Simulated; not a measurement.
Single-point calculation, with input and output: CH2AlN (charge +1)

System: CH2AlN, charge +1, multiplicity 2.
Method: HF/def2-TZVPP, UHF.

The geometry was optimised with PBE0/def2-SVP.

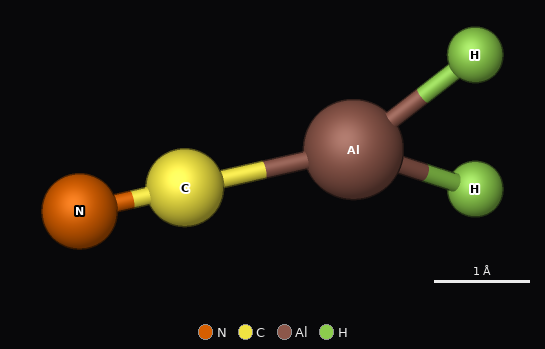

The structure as given in the input (ball-and-stick view, seen at an oblique angle). Sticks mark near contacts.

**The input**
```yaml
crystal:
  periodic: [false, false, false]
  atoms:
    - {symbol: N, position_ang: [1.508754, -1.468623, 1.523577]}
    - {symbol: C, position_ang: [0.835237, -0.815369, 0.835344]}
    - {symbol: Al, position_ang: [-0.244558, 0.232108, -0.268376]}
    - {symbol: H, position_ang: [-1.594872, 0.205803, -1.251678]}
    - {symbol: H, position_ang: [-0.454661, 1.772381, -0.880267]}
basis:
  gaussian: {orbitals: def2-TZVPP}
total_charge: 1
magnetization: {spin_polarized: true, initial_magnetization: 1}
hamiltonian: {xc: hf}
```

Hardware: 1 thread of Arm Neoverse V2, 24 GiB of memory available, shared host.

Launched with:
```bash
dft run input.yaml --threads 1 --pin off --max-ram 3480MiB --events-out events.jsonl --progress --plain --runs-dir runs
```

**Log**
```
Functional definition: HF
  name "HF"
  exchange = exact_x
  correlation = 0
860 factors; their error is unknown
mean field evaluation 1: about -9108.5118 eV, gradient 3.8e1 eV
mean field evaluation 2: about -9111.6198 eV, gradient 3.3e1 eV
mean field evaluation 4: about -9116.8932 eV, gradient 2.3e0 eV
mean field evaluation 8: about -9116.9478 eV, gradient 1.4e-1 eV
mean field evaluation 16: about -9117.0429 eV, gradient 7.5e-2 eV
mean field evaluation 32: about -9111.5201 eV, gradient 1.9e1 eV
mean field evaluation 64: about -9117.0382 eV, gradient 4.6e-2 eV
mean field evaluation 96: about -9114.4876 eV, gradient 1.3e0 eV
mean field evaluation 128: about -9117.0456 eV, gradient 3.8e-1 eV
mean field -9117.06336066 eV, -335.0458987366 hartree, gradient 1.5e-5 eV, S^2 0.934912; 2 other end points of the search recorded, 0 dependent functions left out
reference -9117.06336066 eV, -335.0458987366 hartree; 14, 13 occupied and 118, 119 virtual orbitals, 860 factors
Total energy: -9117.06336066 eV, -335.0458987366 hartree
```

**Results in brief**

| quantity | value |
| --- | --- |
| outcome | converged |
| total energy | −335.045899 hartree |
| basis functions | 132 |
| ⟨S²⟩ | 0.935 |
| SCF solution under orbital rotations | stable |
| wall time | 9.3 s |
| peak memory | 0.27 GiB |

⟨S²⟩ is 0.93 against 0.75 for a pure state: the solution is spin-contaminated.
